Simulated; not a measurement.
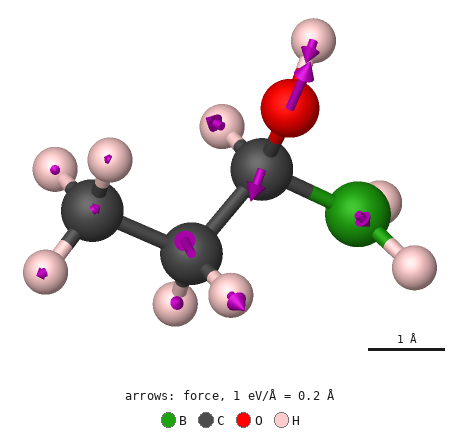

Starting geometry of C$_{3}$H$_{9}$BO (coarse preliminary run) with the computed forces as purple arrows. The picture is a ball-and-stick view, seen at a tilt.

The start comes from a force field.

Computed with an electronic-structure code, RKS PBE-D4/def2-SVP. (force threshold 0.03 eV/Å; at most 200 steps)

What follows when this structure is relaxed?

It isn't relaxed: the largest force vector, on a C atom, is 3.95 eV/Å. The final displacements have little in common with the starting forces (cosine between the two patterns 0.06). The energy falls by 19.6 kcal/mol in 13 accepted moves (16 points after the start). The largest force component goes from 3.6 to 0.028 eV/Å. The line search rejected the trial steps at points 3, 11, 13 of the run, counted from 0. The atom that moves furthest after the best rigid fit is an H atom (1.01 Å). Largest moves by element: H 1.01 Å, O 0.47 Å, C 0.42 Å, B 0.30 Å. Among the contacts that change: B–O 2.355 → 1.687 Å, C–O 1.374 → 1.541 Å, C–C 1.576 → 1.505 Å, C–H 1.054 → 1.110 Å. Among the angles between lasting bonds that change: B–C–O 107.7° → 65.7°, B–C–C 111.5° → 124.9°, B–C–H 110.2° → 119.9°.

The run behind this (14 atoms in its input) needed 24 s of wall time on 4 threads of Arm Neoverse V1. Launch command: `dft run in.yaml --threads 4 --pin off --events-out ev --progress --plain --max-ram 10444MiB`. The host was shared, and the program was a development build.
